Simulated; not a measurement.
**CN (quartet): inputs that go wrong at distance N1–C2 = 2.190 Å**

2 inputs are run for CN (quartet) as typed; the log has to tell whether the result can be used and what must change.

Program: an electronic-structure code, Gaussian basis. Level of theory: the settings change from run to run. These are calculated values, not measurements.

## 1. The system

The geometry derives from a PBE0/def2-TZVP stationary point (not a proven minimum). One bond is set to the value named and the two fragments are kept rigid.

2 atoms, charge 0, spin multiplicity 4.

Atoms are counted from 1 here; the program's logs count them from 0.

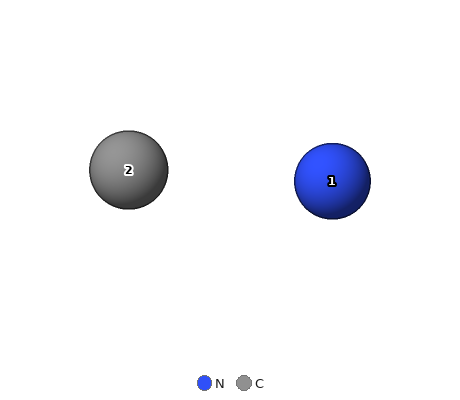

The geometry (nitrogen blue, carbon grey); atoms are numbered from 1 in the order of the file.

Geometry (Å):

```xyz
2
charge 0, multiplicity 4
N     0.0000    0.0000    0.0000
C     0.0000    0.0000    2.1900
```

## 2. Input 1

File in.yaml:

```yaml
crystal:
  periodic: [false, false, false]
  atoms:
    - {symbol: N, position_ang: [0.000000, 0.000000, 0.000000]}
    - {symbol: C, position_ang: [0.000000, 0.000000, 2.190000]}
basis:
  gaussian: {orbitals: cc-pVDZ}
magnetization: {spin_polarized: false, initial_magnetization: 3}
correlation: {method: qcisd_t, electrons: outside_noble_gas}
scf: {lower_state_search: full}
```

Started as:

```console
dft run in.yaml --threads 1 --pin off --events-out ev --progress --plain --max-ram 2393MiB
```

What it wrote:

```text
Error: YAML parse error: error: line 9 column 23: unknown variant `qcisd_t`, expected one of mp2, rpa, ccsd, ccsd_t, bccd, bccd_t, ccsdt, ccsdt_q, ccsdt_q_b, ccsdtq, fci, sc_nevpt2, fic_nevpt4_sd, fic_mrcisd_q, fic_mrcisd_q_relaxed
  --> <input>:9:23
   |
 7 |   gaussian: {orbitals: cc-pVDZ}
 8 | magnetization: {spin_polarized: false, initial_magnetization: 3}
 9 | correlation: {method: qcisd_t, electrons: outside_noble_gas}
   |                       ^ unknown variant `qcisd_t`, expected one of mp2, rpa, ccsd, ccsd_t, bccd, bccd_t, ccsdt, ccsdt_q, ccsdt_q_b, ccsdtq, fci, sc_nevpt2, fic_nevpt4_sd, fic_mrcisd_q, fic_mrcisd_q_relaxed
10 | scf: {lower_state_search: full}
   |
```

It took 0.03 s on 1 thread of Intel Xeon Platinum 8375C at 2.90GHz, shared host.

**Diagnosis.** The run was refused. The method's name isn't one that the program knows. Cure: name one from the list in the message.

## 3. Input 2

File in.yaml:

```yaml
crystal:
  periodic: [false, false, false]
  atoms:
    - {symbol: N, position_ang: [0.000000, 0.000000, 0.000000]}
    - {symbol: C, position_ang: [0.000000, 0.000000, 2.190000]}
basis:
  gaussian: {orbitals: cc-pVDZ}
magnetization: {spin_polarized: false, initial_magnetization: 3}
hamiltonian: {xc: r2scan}
correlation: {method: sc_nevpt2, electrons: outside_noble_gas, active_space: {window: {electrons: 5, orbitals: 5}}}
scf: {lower_state_search: off}
```

Same command.

What it wrote:

```text
Error: invalid value for `correlation.active_space`: it starts from restricted Hartree–Fock orbitals; set hamiltonian.xc: hf without magnetization.spin_polarized
```

It took 0.06 s on 1 thread of Intel Xeon Platinum 8375C at 2.90GHz, shared host.

**Diagnosis.** The run was refused. An active space is asked on a functional's orbitals. To mend it, start from Hartree-Fock.

## 4. How the runs ended

```tsv
input	level	ended	cause	time
1	'qcisd_t'/cc-pVDZ	refused	the method's name isn't one that the program knows	0.03 s
2	NEVPT2(5,5)/cc-pVDZ	refused	an active space is asked on a functional's orbitals	0.06 s
```

2 refused.
